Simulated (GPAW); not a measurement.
**1T-TiS2 monolayer in an electric field**

Wanted: the out-of-plane polarisability of 1T-TiS2 monolayer.

Main program and level: GPAW 26.7.0; GPAW, PAW setups; layer in a repeated cell with vacuum, relaxation of atoms and in-plane cell, in the first sound run; inputs show where later runs differ.

## 1. The structure

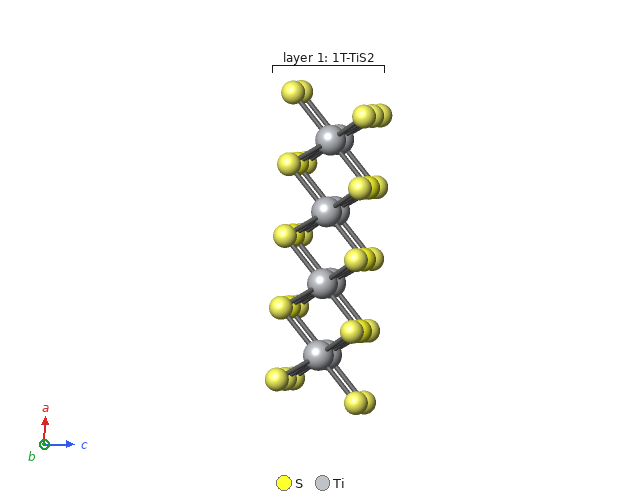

The starting structure, seen from the side, with the c axis across the page (sulfur yellow, titanium light grey). 3×1×1 cells are drawn. Some periodic images of atoms are drawn too.

The cell holds 3 atoms: 2 S and 1 Ti. Cell: a = 3.410 Å, b = 3.410 Å, c = 21.114 Å, α = 90.0°, β = 90.0°, γ = 120.0°. Vacuum lies along c.

## 2. Relaxing the atoms

The atoms are relaxed first, since the surface dipole, and with it the work function, follows the positions of the outer layers.

Contents of run.py:

```python
import json
import numpy as np
from ase import Atoms
from ase.filters import FrechetCellFilter
from ase.optimize import BFGS
from gpaw import GPAW, PW

slab = Atoms(
    ['S', 'Ti', 'S'],
    positions=[
        [1.70500, 0.98438, 9.00000],
        [0.00000, 0.00000, 10.55694],
        [-0.00000, 1.96876, 12.11388]],
    cell=[[3.41, 0.0, 0.0], [-1.705, 2.95315, 0.0], [0.0, 0.0, 21.1139]],
    pbc=[True, True, True])

slab.calc = GPAW(mode=PW(600), xc='PBE', kpts={'size': (9, 9, 1), 'gamma': True},
                 occupations={'name': 'fermi-dirac', 'width': 0.05}, nbands='160%',
                 convergence={'density': 1e-05}, maxiter=200,
                 symmetry={'tolerance': 1e-3}, txt='slab.txt')
result = {}
# The in-plane cell is free; stress needs a cell that repeats along all three vectors
path = []
opt = BFGS(FrechetCellFilter(slab, mask=[1, 1, 0, 0, 0, 1]), maxstep=0.2)
opt.attach(lambda: path.append((slab.get_potential_energy(), slab.positions.tolist(), slab.get_forces().tolist())))
result['relaxed'] = bool(opt.run(fmax=0.02, steps=45))
result['path'] = path
result['cell'] = slab.cell.tolist()
print('in-plane lattice', slab.cell.cellpar().round(4)[[0, 1, 5]])
energy = slab.get_potential_energy()
fermi = slab.calc.get_fermi_level()
v = slab.calc.get_electrostatic_potential().mean((0, 1)) - fermi
n = slab.calc.get_pseudo_density().mean((0, 1))
L = slab.cell[2, 2]
z = np.arange(len(v)) * L / len(v)
low, high = slab.positions[:, 2].min(), slab.positions[:, 2].max()
below, above = np.interp([low - 6.8, high + 6.8], z, v)
slopes = [np.interp(x, z, np.gradient(v, z)) for x in (low - 6.8, high + 6.8)]
eps = np.array([[slab.calc.get_eigenvalues(k, s) for k in range(len(slab.calc.get_ibz_k_points()))]
                for s in range(slab.calc.get_number_of_spins())]) - fermi
top, bottom = eps[eps < 0].max(), eps[eps > 0].min()
dipole = slab.get_dipole_moment()[2]
print(f'energy {energy:.4f} eV, Fermi level {fermi:.4f} eV, dipole {dipole:.5f} e A')
print(f'potential 6.8 A off the faces, from the Fermi level: lower {below:.4f} eV, upper {above:.4f} eV')
print(f'slope of the potential there: lower {slopes[0]:.5f}, upper {slopes[1]:.5f} eV/A')
print(f'nearest levels on the mesh: {top:.4f} and {bottom:.4f} eV')
print('magnetic moment', round(slab.get_magnetic_moment(), 3))
result.update(energy=energy, fermi=fermi, dipole=dipole, below=below, above=above, slopes=slopes, edges=[top, bottom],
              z=z.tolist(), v=v.tolist(), n=n.tolist(), positions=slab.positions.tolist(),
              forces=slab.get_forces(apply_constraint=False).tolist(), moments=slab.get_magnetic_moments().tolist())
json.dump(result, open('result.json', 'w'))
```

Command:

```
$ OMP_NUM_THREADS=1 OPENBLAS_NUM_THREADS=1 python run.py
```

Output:

```text
Step          Energy          fmax
BFGS:    0      -18.553650        1.443075
BFGS:    1      -18.617056        1.200737
BFGS:    2      -18.731148        0.331928
BFGS:    3      -18.736279        0.179071
BFGS:    4      -18.737965        0.153490
BFGS:    5      -18.747688        0.044700
BFGS:    6      -18.748271        0.009571
in-plane lattice [  3.4083   3.4083 120.    ]
energy -18.7454 eV, Fermi level -2.6349 eV, dipole -0.00019 e A
potential 6.8 A off the faces, from the Fermi level: lower 5.7831 eV, upper 5.7839 eV
slope of the potential there: lower -0.00015, upper -0.00017 eV/A
nearest levels on the mesh: -0.5464 and 0.0154 eV
magnetic moment 0.0
```

Run time: 3.3 min. Hardware: 1 thread of Arm Neoverse V1, shared host; peak memory 0.31 GiB.

This step gave:

| Property | Result |
| --- | --- |
| dipole along the normal | -1.90e-4 e·Å |
| levels nearest the Fermi level on the mesh | -0.5464, 0.01542 eV from the Fermi level |

The electrostatic potential energy of an electron (without an applied field's), less the Fermi level, planar mean by z:

| z (Å) | electrostatic potential energy of an electron (without an applied field's), less the Fermi level, planar mean (eV) |
| --- | --- |
| 0 | 5.78 |
| 2 | 5.78 |
| 4 | 5.78 |
| 6 | 5.78 |
| 8 | 4.53 |
| 10 | -6.63 |
| 12 | -15.6 |
| 14 | 5.71 |
| 16 | 5.78 |
| 18 | 5.78 |
| 20 | 5.78 |

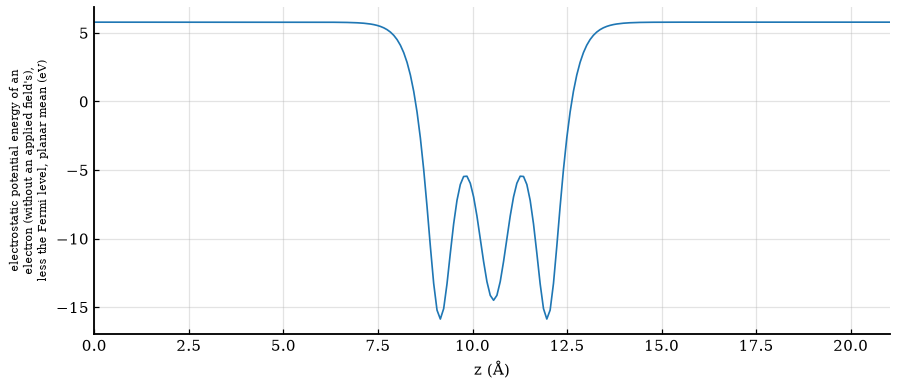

Electrostatic potential energy of an electron (without an applied field's), less the Fermi level, planar mean against z.

Pseudo valence density, planar mean against z:

| z (Å) | pseudo valence density, planar mean (e/Å³) |
| --- | --- |
| 4 | 0 |
| 6 | 1.3e-4 |
| 8 | 0.0721 |
| 10 | 0.534 |
| 12 | 0.359 |
| 14 | 0.00427 |
| 16 | 8.2e-6 |

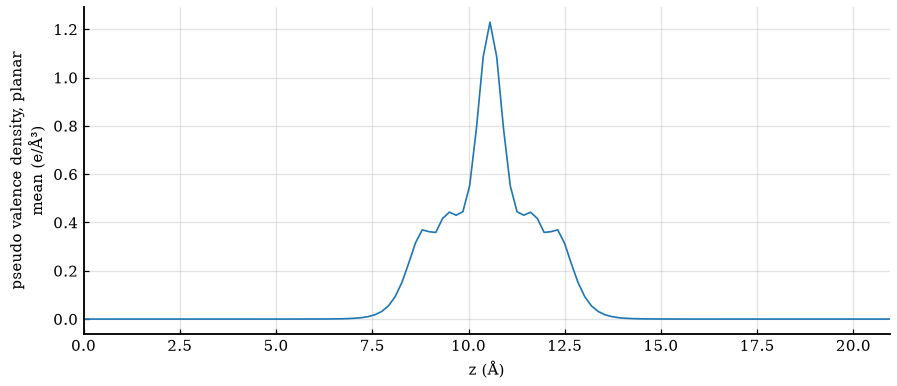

Pseudo valence density, planar mean, plotted against z.

The relaxation lowered the energy of the cell by 0.195 eV (energies extrapolated to zero smearing; the optimiser's log prints free energies). The largest force left on a free atom is 0.0096 eV/Å.

## 3. The slab's potential

With the geometry fixed, the planar mean of the potential gives the vacuum level on each side.

This step: GPAW, PAW setups; slab in vacuum (GPAW 26.7.0).

The cell differs from the one that the last finished run ended in (c 21.114 → 20.854 Å).

run.py, as its differences from that of step 2:

```diff
@@ -3,4 +3,2 @@
 from ase import Atoms
-from ase.filters import FrechetCellFilter
-from ase.optimize import BFGS
 from gpaw import GPAW, PW
@@ -10,21 +8,14 @@
     positions=[
-        [1.70500, 0.98438, 9.00000],
-        [0.00000, 0.00000, 10.55694],
-        [-0.00000, 1.96876, 12.11388]],
-    cell=[[3.41, 0.0, 0.0], [-1.705, 2.95315, 0.0], [0.0, 0.0, 21.1139]],
-    pbc=[True, True, True])
+        [1.70414, 0.98388, 9.00000],
+        [0.00000, -0.00000, 10.42712],
+        [-0.00000, 1.96777, 11.85425]],
+    cell=[[3.40828, 0.0, 0.0], [-1.70414, 2.95166, 0.0], [0.0, 0.0, 20.8542]],
+    pbc=[True, True, False])
 
-slab.calc = GPAW(mode=PW(600), xc='PBE', kpts={'size': (9, 9, 1), 'gamma': True},
+slab.calc = GPAW(mode=PW(400), xc='PBE', kpts={'size': (9, 9, 1), 'gamma': True},
                  occupations={'name': 'fermi-dirac', 'width': 0.05}, nbands='160%',
                  convergence={'density': 1e-05}, maxiter=200,
+                 poissonsolver={'dipolelayer': 'xy'},
                  symmetry={'tolerance': 1e-3}, txt='slab.txt')
 result = {}
-# The in-plane cell is free; stress needs a cell that repeats along all three vectors
-path = []
-opt = BFGS(FrechetCellFilter(slab, mask=[1, 1, 0, 0, 0, 1]), maxstep=0.2)
-opt.attach(lambda: path.append((slab.get_potential_energy(), slab.positions.tolist(), slab.get_forces().tolist())))
-result['relaxed'] = bool(opt.run(fmax=0.02, steps=45))
-result['path'] = path
-result['cell'] = slab.cell.tolist()
-print('in-plane lattice', slab.cell.cellpar().round(4)[[0, 1, 5]])
 energy = slab.get_potential_energy()
```

Output:

```text
energy -18.6662 eV, Fermi level -2.5956 eV, dipole 0.00045 e A
potential 6.8 A off the faces, from the Fermi level: lower 5.7885 eV, upper 5.7804 eV
slope of the potential there: lower -0.00003, upper 0.00003 eV/A
nearest levels on the mesh: -0.5474 and 0.0138 eV
magnetic moment 0.0
```

Run time: 18 s. Hardware: 1 thread; peak memory 0.18 GiB.

Numbers from this step:

* dipole along the normal: 4.52e-4 e·Å
* levels nearest the Fermi level on the mesh: -0.5474, 0.01380 eV from the Fermi level
* upper work function: 5.780 eV
* lower work function: 5.788 eV

Table of electrostatic potential energy of an electron (without an applied field's), less the Fermi level, planar mean by z:

| z (Å) | electrostatic potential energy of an electron (without an applied field's), less the Fermi level, planar mean (eV) |
| --- | --- |
| 0 | 5.78 |
| 2 | 5.79 |
| 4 | 5.79 |
| 6 | 5.78 |
| 8 | 3.88 |
| 10 | -8.59 |
| 12 | -13.4 |
| 14 | 5.73 |
| 16 | 5.78 |
| 18 | 5.78 |
| 20 | 5.78 |

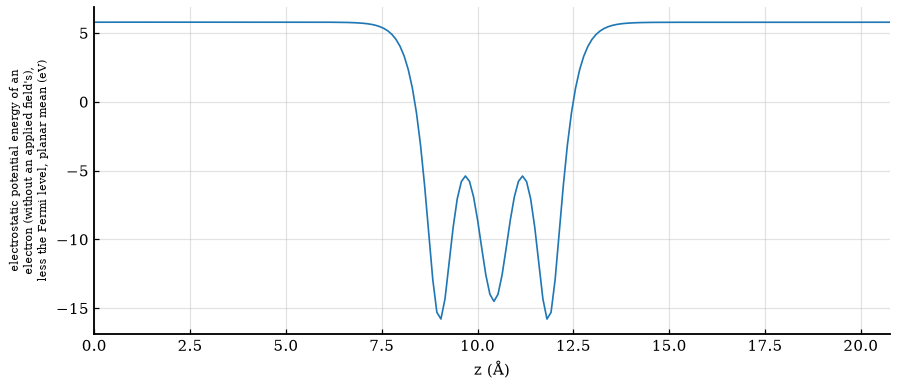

Electrostatic potential energy of an electron (without an applied field's), less the Fermi level, planar mean, plotted against z.

The pseudo valence density, planar mean by z:

| z (Å) | pseudo valence density, planar mean (e/Å³) |
| --- | --- |
| 5 | 9.0e-6 |
| 6 | 1.9e-4 |
| 7 | 0.00441 |
| 8 | 0.107 |
| 9 | 0.366 |
| 10 | 0.673 |
| 11 | 0.533 |
| 12 | 0.360 |
| 13 | 0.0674 |
| 14 | 0.00283 |
| 15 | 1.2e-4 |
| 16 | 5.7e-6 |

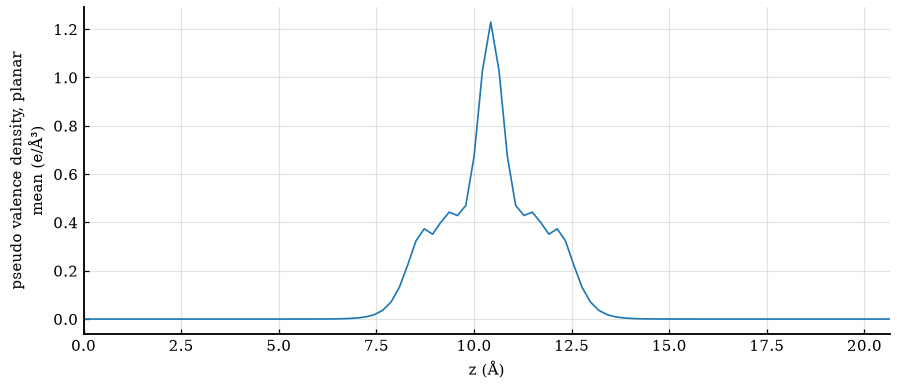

Pseudo valence density, planar mean, plotted against z.

The potential is flat to 3.0e-5 eV/Å where it is read, so the vacuum is wide enough.

## 4. Field on

A uniform field along the normal polarises the slab; the atoms stay fixed, so this is the electronic response alone.

run.py, as its differences from that of step 3:

```diff
@@ -4,2 +4,3 @@
 from gpaw import GPAW, PW
+from gpaw.external import ConstantElectricField
 
@@ -18,2 +19,3 @@
                  poissonsolver={'dipolelayer': 'xy'},
+                 external=ConstantElectricField(-0.2, [0, 0, 1]),
                  symmetry={'tolerance': 1e-3}, txt='slab.txt')
```

Output:

```text
energy -18.6716 eV, Fermi level -2.5970 eV, dipole -0.05360 e A
potential 6.8 A off the faces, from the Fermi level: lower 5.3044 eV, upper 6.2684 eV
slope of the potential there: lower -0.00003, upper 0.00003 eV/A
nearest levels on the mesh: -0.5475 and 0.0137 eV
magnetic moment 0.0
```

Wall time 60 s (1 thread); peak memory 0.25 GiB.

This step gave:

```yaml
dipole_along_the_normal: -0.05360 e·Å
levels_nearest_the_fermi_level_on_the_mesh: -0.5475, 0.01370 eV from the Fermi level
potential_below_the_slab_the_applied_field_s_own_ramp_left_out: 5.304 eV from the Fermi level
potential_above_the_slab_the_applied_field_s_own_ramp_left_out: 6.268 eV from the Fermi level
```

The electrostatic potential energy of an electron (without an applied field's), less the Fermi level, planar mean by z:

| z (Å) | electrostatic potential energy of an electron (without an applied field's), less the Fermi level, planar mean (eV) |
| --- | --- |
| 0 | 5.79 |
| 2 | 5.30 |
| 4 | 5.30 |
| 6 | 5.30 |
| 8 | 3.45 |
| 10 | -8.67 |
| 12 | -13.1 |
| 14 | 6.21 |
| 16 | 6.27 |
| 18 | 6.27 |
| 20 | 6.27 |

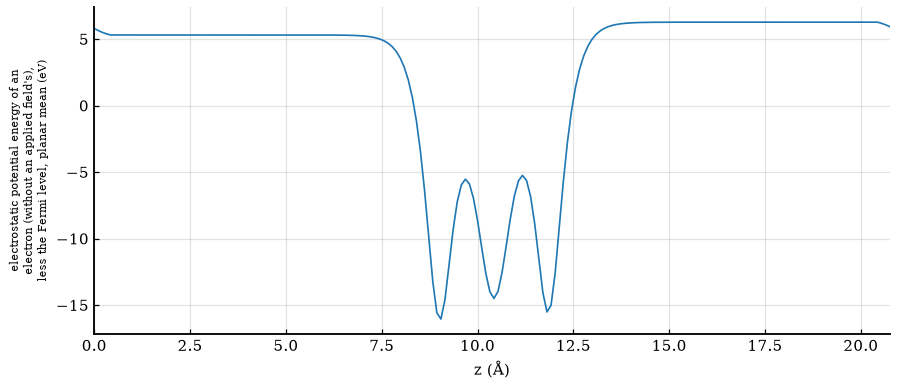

Electrostatic potential energy of an electron (without an applied field's), less the Fermi level, planar mean, plotted against z.

Force by atom:

| atom | x (eV/Å) | y (eV/Å) | z (eV/Å) | size |
| --- | --- | --- | --- | --- |
| S1 | 0.0000 | 0.0000 | 0.0310 | 0.0310 |
| Ti2 | 0.0000 | 0.0000 | -0.0586 | 0.0586 |
| S3 | 0.0000 | 0.0000 | 0.0276 | 0.0276 |

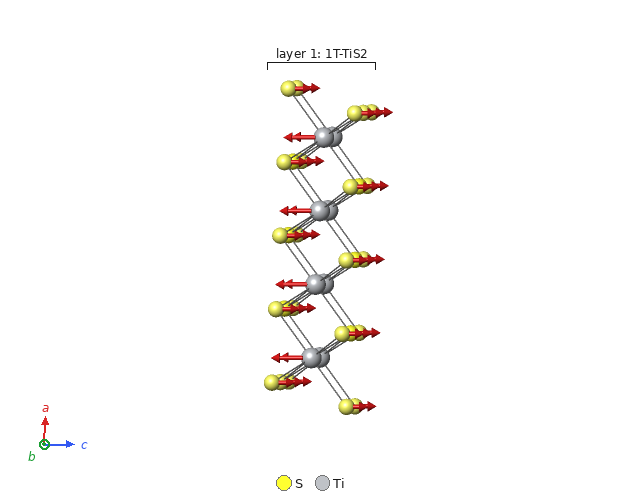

Force as arrows, the longest 0.0586 eV/Å. 3×1×1 cells are drawn. Some periodic images of atoms are drawn too.

The dipole is now -0.0536 e Å, against 4.5e-4 in the run without a field.

## 5. In a field

run.py, as its differences from that of step 4:

```diff
@@ -19,3 +19,3 @@
                  poissonsolver={'dipolelayer': 'xy'},
-                 external=ConstantElectricField(-0.2, [0, 0, 1]),
+                 external=ConstantElectricField(-0.1, [0, 0, 1]),
                  symmetry={'tolerance': 1e-3}, txt='slab.txt')
```

Output:

```text
energy -18.6676 eV, Fermi level -2.5960 eV, dipole -0.02679 e A
potential 6.8 A off the faces, from the Fermi level: lower 5.5439 eV, upper 6.0259 eV
slope of the potential there: lower -0.00003, upper 0.00003 eV/A
nearest levels on the mesh: -0.5474 and 0.0138 eV
magnetic moment 0.0
```

Elapsed: 67 s, on 1 thread; peak memory 0.25 GiB.

Numbers from this step:

- dipole along the normal: -0.02679 e·Å
- levels nearest the Fermi level on the mesh: -0.5474, 0.01378 eV from the Fermi level
- potential below the slab, the applied field's own ramp left out: 5.544 eV from the Fermi level
- potential above the slab, the applied field's own ramp left out: 6.026 eV from the Fermi level

Electrostatic potential energy of an electron (without an applied field's), less the Fermi level, planar mean against z:

| z (Å) | electrostatic potential energy of an electron (without an applied field's), less the Fermi level, planar mean (eV) |
| --- | --- |
| 0 | 5.78 |
| 2 | 5.54 |
| 4 | 5.54 |
| 6 | 5.54 |
| 8 | 3.67 |
| 10 | -8.63 |
| 12 | -13.3 |
| 14 | 5.97 |
| 16 | 6.03 |
| 18 | 6.03 |
| 20 | 6.03 |

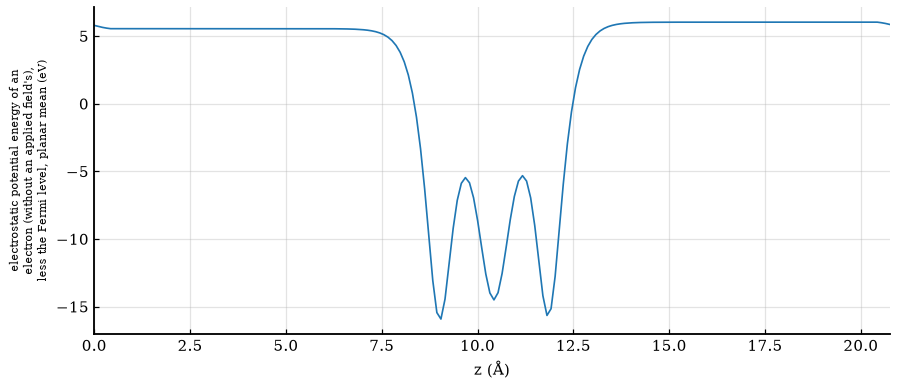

Electrostatic potential energy of an electron (without an applied field's), less the Fermi level, planar mean, plotted against z.

The dipole is now -0.0268 e Å, against 4.5e-4 in the run without a field.

## 6. Field on

run.py, as its differences from that of step 5:

```diff
@@ -19,3 +19,3 @@
                  poissonsolver={'dipolelayer': 'xy'},
-                 external=ConstantElectricField(-0.1, [0, 0, 1]),
+                 external=ConstantElectricField(-0.05, [0, 0, 1]),
                  symmetry={'tolerance': 1e-3}, txt='slab.txt')
```

Output:

```text
energy -18.6666 eV, Fermi level -2.5957 eV, dipole -0.01340 e A
potential 6.8 A off the faces, from the Fermi level: lower 5.6641 eV, upper 5.9050 eV
slope of the potential there: lower -0.00003, upper 0.00003 eV/A
nearest levels on the mesh: -0.5474 and 0.0138 eV
magnetic moment 0.0
```

Run time: 66 s. Hardware: 1 thread; peak memory 0.25 GiB.

Table of electrostatic potential energy of an electron (without an applied field's), less the Fermi level, planar mean by z:

| z (Å) | electrostatic potential energy of an electron (without an applied field's), less the Fermi level, planar mean (eV) |
| --- | --- |
| 0 | 5.78 |
| 2 | 5.66 |
| 4 | 5.66 |
| 6 | 5.66 |
| 8 | 3.77 |
| 10 | -8.61 |
| 12 | -13.4 |
| 14 | 5.85 |
| 16 | 5.90 |
| 18 | 5.91 |
| 20 | 5.91 |

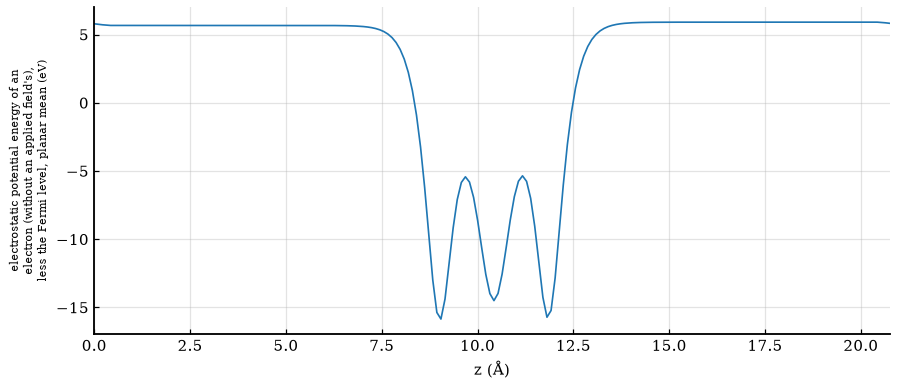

Electrostatic potential energy of an electron (without an applied field's), less the Fermi level, planar mean, plotted against z.

## 7. In a field

run.py, as its differences from that of step 6:

```diff
@@ -19,3 +19,3 @@
                  poissonsolver={'dipolelayer': 'xy'},
-                 external=ConstantElectricField(-0.05, [0, 0, 1]),
+                 external=ConstantElectricField(0.05, [0, 0, 1]),
                  symmetry={'tolerance': 1e-3}, txt='slab.txt')
```

Output:

```text
energy -18.6666 eV, Fermi level -2.5957 eV, dipole 0.01339 e A
potential 6.8 A off the faces, from the Fermi level: lower 5.9050 eV, upper 5.6641 eV
slope of the potential there: lower -0.00003, upper 0.00003 eV/A
nearest levels on the mesh: -0.5474 and 0.0138 eV
magnetic moment 0.0
```

Elapsed: 66 s, on 1 thread; peak memory 0.25 GiB.

The electrostatic potential energy of an electron (without an applied field's), less the Fermi level, planar mean by z:

| z (Å) | electrostatic potential energy of an electron (without an applied field's), less the Fermi level, planar mean (eV) |
| --- | --- |
| 0 | 5.78 |
| 1 | 5.91 |
| 2 | 5.91 |
| 3 | 5.91 |
| 4 | 5.90 |
| 5 | 5.90 |
| 6 | 5.90 |
| 7 | 5.82 |
| 8 | 3.99 |
| 9 | -15.5 |
| 10 | -8.57 |
| 11 | -6.50 |
| 12 | -13.5 |
| 13 | 4.48 |
| 14 | 5.61 |
| 15 | 5.66 |
| 16 | 5.66 |
| 17 | 5.66 |
| 18 | 5.66 |
| 19 | 5.66 |
| 20 | 5.66 |

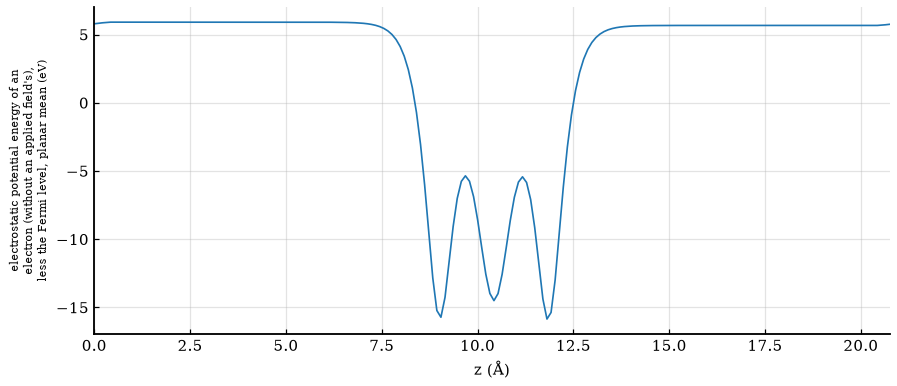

Electrostatic potential energy of an electron (without an applied field's), less the Fermi level, planar mean, plotted against z.

(Part 1 of 2 ends here.)

[Logs are printed without paths, hosts, clocks, repeated set-up lines and the standing remarks that a program may print on its own settings, such as how far it seeks lower states.]

[Hosts, paths, dates, database ids (printed as entryN), source tags and the programs' standing remarks are cut or masked in the printed files.]
